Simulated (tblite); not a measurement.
Geometry relaxation of CH₂F₃GeS

- system: CH₂F₃GeS, multiplicity 2, SMILES FC(F)(F)[S][GeH2]
- method: GFN2-xTB geometry optimisation, gas phase (tblite 0.8.0)

It belongs to a series of runs on one base structure; here: X = H replaced by SCF3.

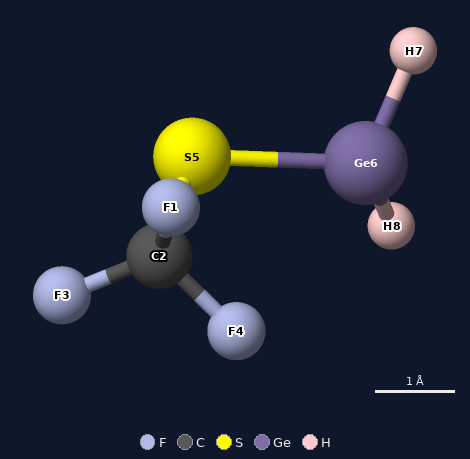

The structure as given in the input (ball-and-stick view, seen at a tilt; atoms are numbered from 1 in the order of the input). Sticks mark near contacts.

**Key numbers**

- outcome: converged
- total energy: −612.9193 eV
- hardware: 1 CPU thread, shared host
- peak memory: 0.23 GiB

**The input**
```
{"job": {"kind": "relax", "xc": "GFN2-xTB", "basis": "xTB"}, "charge": 0, "multiplicity": 2}
F     -1.261800     1.769400     0.780900
C     -1.370600     0.536000     0.202600
F     -2.406400     0.386600    -0.655600
F     -1.398200    -0.379900     1.217000
S      0.196900     0.259600    -0.679700
Ge     1.598400    -0.580400     0.810000
H      2.971900     0.119000     0.726300
H      1.678800    -2.100900     0.608800
```

The first line tells a small driver script what to run in tblite; the rest is the geometry in Å.

Launch command:
```bash
OMP_NUM_THREADS=1 python <driver script> task.json out
```

**The program's output**
```
step      E/eV     max force
  0    -612.26191    1.907
  1    -612.45773    1.476
  2    -612.69457    0.669
  3    -612.71333    0.469
  4    -612.72937    0.312
  5    -612.73932    0.380
  6    -612.75171    0.355
  7    -612.76034    0.229
  8    -612.76647    0.213
  9    -612.76955    0.156
 10    -612.77151    0.166
 11    -612.77313    0.145
 12    -612.77500    0.163
 13    -612.77753    0.179
 14    -612.78115    0.215
 15    -612.78576    0.301
 16    -612.79092    0.314
 17    -612.79653    0.268
 18    -612.80203    0.285
 19    -612.80719    0.230
 20    -612.81355    0.314
 21    -612.82109    0.333
 22    -612.82941    0.317
 23    -612.83901    0.341
 24    -612.84976    0.347
 25    -612.85911    0.334
 26    -612.86585    0.322
 27    -612.87237    0.348
 28    -612.87835    0.373
 29    -612.88535    0.298
 30    -612.89121    0.154
 31    -612.89249    0.096
 32    -612.89332    0.096
 33    -612.89432    0.118
 34    -612.89562    0.132
 35    -612.89684    0.097
 36    -612.89784    0.096
 37    -612.89886    0.096
 38    -612.90003    0.135
 39    -612.90106    0.102
 40    -612.90177    0.073
 41    -612.90232    0.069
 42    -612.90288    0.103
 43    -612.90335    0.087
 44    -612.90357    0.033
 45    -612.90365    0.029
 46    -612.90372    0.035
 47    -612.90386    0.065
 48    -612.90412    0.089
 49    -612.90449    0.084
 50    -612.90488    0.072
 51    -612.90518    0.049
 52    -612.90542    0.057
 53    -612.90567    0.064
 54    -612.90596    0.047
 55    -612.90627    0.059
 56    -612.90673    0.075
 57    -612.90761    0.160
 58    -612.90898    0.245
 59    -612.91065    0.229
 60    -612.91214    0.137
 61    -612.91225    0.095
 62    -612.91312    0.048
 63    -612.91343    0.070
 64    -612.91416    0.094
 65    -612.91479    0.083
 66    -612.91578    0.115
 67    -612.91735    0.153
 68    -612.91671    0.194
 69    -612.91400    0.397
 70    -612.91810    0.078
 71    -612.91863    0.056
 72    -612.91909    0.025
 73    -612.91917    0.032
 74    -612.91922    0.022
 75    -612.91925    0.013
 76    -612.91928    0.010
 77    -612.91929    0.006
```

**Trajectory as extended XYZ (Å, eV, eV/Å), 13 of the 78 frames kept, from step=0 to step=77**
```
8
Properties=species:S:1:pos:R:3:forces:R:3 step=0 energy=-612.26191
F    -1.2618    1.7694    0.7809   -1.1210  -1.1450  -0.5160
C    -1.3706    0.5360    0.2026    1.1960  -0.2300   0.2640
F    -2.4064    0.3866   -0.6556    0.9010   0.4940   1.6060
F    -1.3982   -0.3799    1.2170   -0.8580   0.7420  -0.5480
S     0.1969    0.2596   -0.6797    0.1660   0.2240  -1.5470
Ge    1.5984   -0.5804    0.8100   -0.6870   0.2210   1.6600
H     2.9719    0.1190    0.7263    0.1440  -0.1330  -0.5210
H     1.6788   -2.1009    0.6088    0.2590  -0.1730  -0.3970
8
Properties=species:S:1:pos:R:3:forces:R:3 step=6 energy=-612.75171
F    -1.3202    1.7306    0.7660    0.0920  -0.3020  -0.0940
C    -1.2851    0.5194    0.1919   -0.0100   0.0090   0.0980
F    -2.3658    0.4138   -0.5703    0.1520  -0.0290   0.0970
F    -1.4163   -0.3746    1.2029    0.1490   0.1790  -0.2680
S     0.2416    0.2633   -0.7692   -0.1820   0.0970   0.1360
Ge    1.4950   -0.5367    0.9567    0.0950  -0.0550  -0.0100
H     2.9502    0.0736    0.6617   -0.2320  -0.1120  -0.0290
H     1.7096   -2.0800    0.5707   -0.0650   0.2140   0.0700
8
Properties=species:S:1:pos:R:3:forces:R:3 step=13 energy=-612.77753
F    -1.2987    1.7100    0.7743    0.0370  -0.1270  -0.0090
C    -1.2613    0.5097    0.1861   -0.0790   0.0170   0.0890
F    -2.3505    0.4010   -0.5603    0.0710  -0.0140  -0.0070
F    -1.3775   -0.3941    1.1853    0.0990   0.0400  -0.1140
S     0.2562    0.2916   -0.7709   -0.0240   0.0200   0.0610
Ge    1.4759   -0.5234    0.9706   -0.1250   0.1280  -0.0090
H     2.8881    0.0404    0.6323    0.1150   0.0480  -0.0410
H     1.6769   -2.0259    0.5930   -0.0930  -0.1120   0.0300
8
Properties=species:S:1:pos:R:3:forces:R:3 step=19 energy=-612.80719
F    -1.2596    1.6430    0.8316   -0.1400   0.0700   0.0820
C    -1.2105    0.4815    0.1785   -0.0880   0.0370  -0.0070
F    -2.3044    0.3656   -0.5530   -0.1190   0.0670  -0.0260
F    -1.2807   -0.4694    1.1341   -0.0270  -0.1440   0.0080
S     0.2837    0.3877   -0.8014    0.1480  -0.0800  -0.1390
Ge    1.4294   -0.4332    0.9628    0.2080  -0.0330   0.0930
H     2.8694    0.0393    0.5591    0.0900  -0.0960  -0.0370
H     1.4816   -2.0053    0.6986   -0.0740   0.1780   0.0270
8
Properties=species:S:1:pos:R:3:forces:R:3 step=26 energy=-612.86585
F    -1.2879    1.5329    0.9308    0.1090   0.0200   0.0710
C    -1.1843    0.4473    0.1639    0.1050  -0.0690  -0.1000
F    -2.2942    0.3698   -0.5489    0.0740  -0.0360  -0.1500
F    -1.1830   -0.6052    1.0070   -0.2160  -0.0680   0.1300
S     0.3434    0.4586   -0.8102   -0.2640   0.1840  -0.0030
Ge    1.4845   -0.2895    0.9883    0.0570   0.0800   0.0540
H     2.9349   -0.0716    0.4264    0.0280  -0.1340  -0.0360
H     1.1958   -1.8329    0.8530    0.1070   0.0240   0.0350
8
Properties=species:S:1:pos:R:3:forces:R:3 step=32 energy=-612.89332
F    -1.2811    1.4863    0.9688   -0.0570  -0.0310   0.0520
C    -1.1862    0.4208    0.1677    0.0350   0.0280  -0.0360
F    -2.2735    0.3743   -0.5836    0.0180   0.0320  -0.0110
F    -1.2258   -0.6528    0.9824    0.0150   0.0370  -0.0360
S     0.3346    0.5084   -0.7984   -0.0110  -0.0330   0.0350
Ge    1.5198   -0.2145    0.9944   -0.0090   0.0090  -0.0480
H     2.9623   -0.1735    0.3701   -0.0440  -0.0030  -0.0270
H     1.1589   -1.7395    0.9089    0.0530  -0.0380   0.0710
8
Properties=species:S:1:pos:R:3:forces:R:3 step=38 energy=-612.90003
F    -1.3056    1.4601    1.0056    0.0620  -0.0130  -0.0680
C    -1.1823    0.4267    0.1643   -0.1100  -0.0270   0.0740
F    -2.2582    0.3989   -0.6047   -0.0310   0.0150   0.0170
F    -1.2246   -0.6698    0.9490   -0.0170  -0.0030  -0.0530
S     0.3333    0.5210   -0.7948    0.0620   0.0410  -0.0080
Ge    1.5292   -0.1973    0.9833   -0.0050  -0.0140   0.0450
H     2.9463   -0.2052    0.3254    0.0290   0.0230  -0.0420
H     1.1710   -1.7248    0.9821    0.0110  -0.0230   0.0350
8
Properties=species:S:1:pos:R:3:forces:R:3 step=45 energy=-612.90365
F    -1.3042    1.4430    1.0172    0.0140   0.0020   0.0050
C    -1.1913    0.4247    0.1587    0.0020  -0.0060   0.0110
F    -2.2669    0.4213   -0.6117    0.0140   0.0180  -0.0040
F    -1.2391   -0.6889    0.9137   -0.0110  -0.0170  -0.0040
S     0.3400    0.5367   -0.7835   -0.0070  -0.0270  -0.0060
Ge    1.5446   -0.1891    0.9893   -0.0030   0.0050   0.0000
H     2.9428   -0.2190    0.2842   -0.0050   0.0160   0.0010
H     1.1830   -1.7193    1.0422   -0.0040   0.0090  -0.0030
8
Properties=species:S:1:pos:R:3:forces:R:3 step=51 energy=-612.90518
F    -1.2758    1.4251    1.0319    0.0190  -0.0440   0.0110
C    -1.1891    0.4153    0.1588   -0.0030   0.0000  -0.0290
F    -2.2617    0.4542   -0.6144   -0.0240   0.0120   0.0080
F    -1.2658   -0.7101    0.8920    0.0100   0.0240   0.0090
S     0.3410    0.5056   -0.7860   -0.0100   0.0100  -0.0200
Ge    1.5479   -0.1733    0.9975   -0.0240  -0.0260  -0.0160
H     2.9306   -0.2033    0.2666    0.0220  -0.0020   0.0220
H     1.1820   -1.7041    1.0638    0.0100   0.0260   0.0150
8
Properties=species:S:1:pos:R:3:forces:R:3 step=58 energy=-612.90898
F    -1.1858    1.3529    1.0808    0.0220  -0.0360  -0.1040
C    -1.1798    0.3933    0.1396   -0.1730  -0.0030   0.1740
F    -2.2733    0.5395   -0.5929    0.0690  -0.0120   0.0630
F    -1.3049   -0.7604    0.8258    0.0320   0.0530  -0.1180
S     0.3232    0.4507   -0.8360    0.0330  -0.0090  -0.0300
Ge    1.5310   -0.1375    0.9806    0.0030   0.1160   0.0010
H     2.9250   -0.1759    0.2717    0.0040  -0.0440   0.0210
H     1.1737   -1.6531    1.1407    0.0090  -0.0650  -0.0070
8
Properties=species:S:1:pos:R:3:forces:R:3 step=64 energy=-612.91416
F    -1.1247    1.2656    1.1303   -0.0140  -0.0370  -0.0490
C    -1.1810    0.3678    0.1309   -0.0310   0.0190   0.0200
F    -2.2767    0.6145   -0.5705    0.0670  -0.0250   0.0610
F    -1.3410   -0.8224    0.7310   -0.0080   0.0460  -0.0440
S     0.3149    0.4253   -0.8682   -0.0230  -0.0040   0.0100
Ge    1.5432   -0.0610    0.9669    0.0160  -0.0150  -0.0080
H     2.9266   -0.2194    0.2485   -0.0140  -0.0050   0.0120
H     1.1479   -1.5611    1.2414    0.0070   0.0210  -0.0020
8
Properties=species:S:1:pos:R:3:forces:R:3 step=71 energy=-612.91863
F    -1.0385    1.0586    1.2270    0.0110   0.0150   0.0300
C    -1.1712    0.3128    0.1144    0.0010   0.0210  -0.0090
F    -2.2496    0.7435   -0.5203    0.0040  -0.0140  -0.0100
F    -1.4201   -0.9288    0.5401   -0.0160  -0.0230  -0.0050
S     0.3107    0.3922   -0.9044    0.0050  -0.0010  -0.0030
Ge    1.6079    0.0796    0.9238   -0.0380   0.0290   0.0130
H     2.9083   -0.3549    0.1794    0.0450  -0.0100  -0.0310
H     1.0614   -1.2935    1.4503   -0.0110  -0.0160   0.0140
8
Properties=species:S:1:pos:R:3:forces:R:3 step=77 energy=-612.91929
F    -1.0218    1.0150    1.2456   -0.0020   0.0020   0.0020
C    -1.1698    0.3026    0.1117   -0.0010  -0.0020  -0.0060
F    -2.2416    0.7687   -0.5092    0.0020   0.0030   0.0020
F    -1.4408   -0.9462    0.5012   -0.0010  -0.0030   0.0030
S     0.3098    0.3833   -0.9107    0.0010  -0.0010   0.0010
Ge    1.6202    0.1048    0.9142   -0.0010   0.0060   0.0000
H     2.9072   -0.3799    0.1644    0.0020  -0.0010  -0.0010
H     1.0459   -1.2390    1.4930    0.0000  -0.0030  -0.0010
```

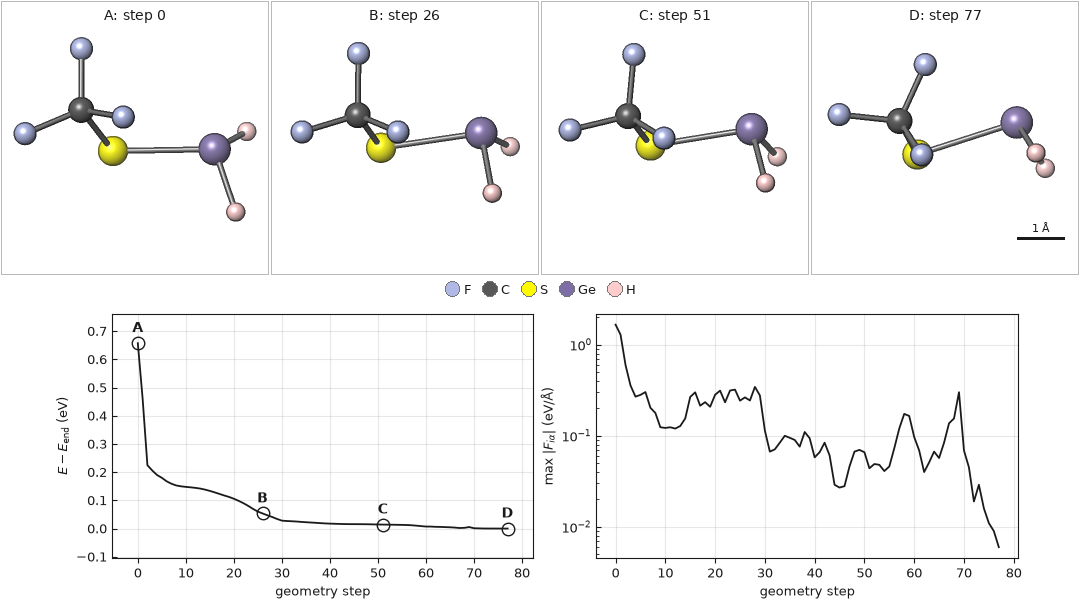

Frames of the relaxation (ball-and-stick view, seen at a tilt) above the curves, on which the letters mark them (steps are counted from 0).

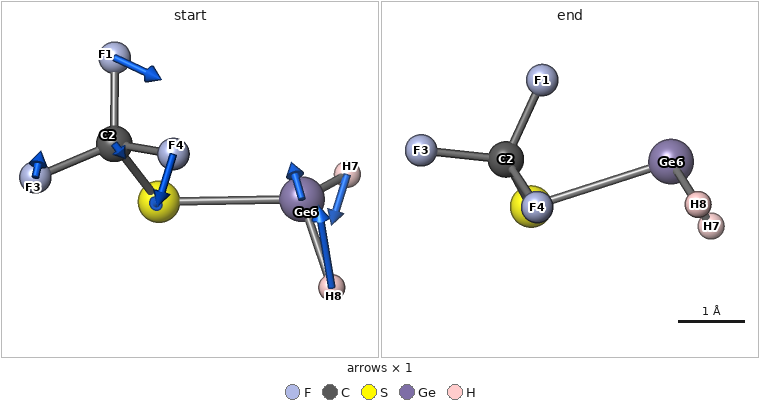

Before (left) and after (right) the relaxation, at one scale (ball-and-stick view, seen at a tilt). The blue arrows give the displacements, at true length. The energy falls by 0.657 eV in 77 geometry steps. The largest force component goes from 1.7 to 0.006 eV/Å. H8 moves most after the best rigid fit: 1.39 Å. By element the largest moves are H 1.39 Å, F 0.90 Å, Ge 0.68 Å, C 0.31 Å, S 0.28 Å. Among the contacts that change: S5–Ge6 2.211 → 2.264 Å, C2–F4 1.367 → 1.336 Å, C2–F3 1.353 → 1.323 Å, Ge6–H7 1.544 → 1.566 Å. Among the angles that change: C2–S5–Ge6 106.1° → 90.7°, S5–Ge6–H7 110.8° → 97.3°, H7–Ge6–H8 113.3° → 102.2°. (Atoms are counted from 1 in the order of the input.)

Time and hardware: the GFN2-xTB geometry optimisation behind this (8 atoms in its input) took 0.28 s of wall time on one thread of Arm Neoverse V2. The machine was shared with other jobs, which can slow a run.
